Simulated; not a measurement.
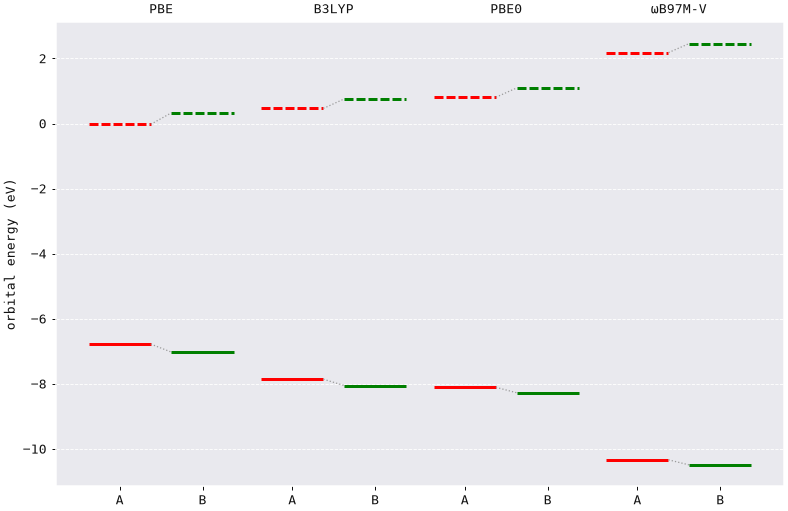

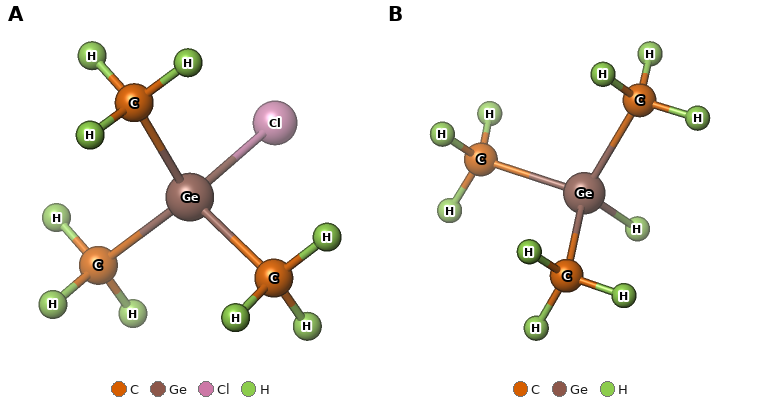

One change: A, C₃H₉ClGe (SMILES [CH3][Ge]([CH3])([CH3])[Cl]), becomes B, C₃H₁₀Ge (SMILES [CH3][GeH]([CH3])[CH3]). Cl on Ge is replaced by H. HOMO (solid) and LUMO (dashed) computed in def2-TZVPP at PBE0-D4/def2-TZVP geometries, both minima by their frequencies, gas phase. Empty levels above zero depend strongly on the basis.

**What does the change do to HOMO and LUMO?**

PBE: the HOMO falls by 0.25 eV, the LUMO rises by 0.35 eV, and the separation goes from 6.75 to 7.36 eV. B3LYP: the HOMO falls by 0.19 eV, the LUMO rises by 0.29 eV, and the separation goes from 8.32 to 8.81 eV. PBE0: the HOMO falls by 0.17 eV, the LUMO rises by 0.29 eV, and the separation goes from 8.91 to 9.37 eV. ωB97M-V: the HOMO falls by 0.16 eV, the LUMO rises by 0.28 eV, and the separation goes from 12.52 to 12.95 eV.

**Do the functionals agree on the effect?**

They agree on the direction for both levels; the HOMO shift lies between −0.25 and −0.16 eV and the LUMO shift between 0.28 and 0.35 eV, while the separations themselves differ by up to 5.8 eV between functionals.
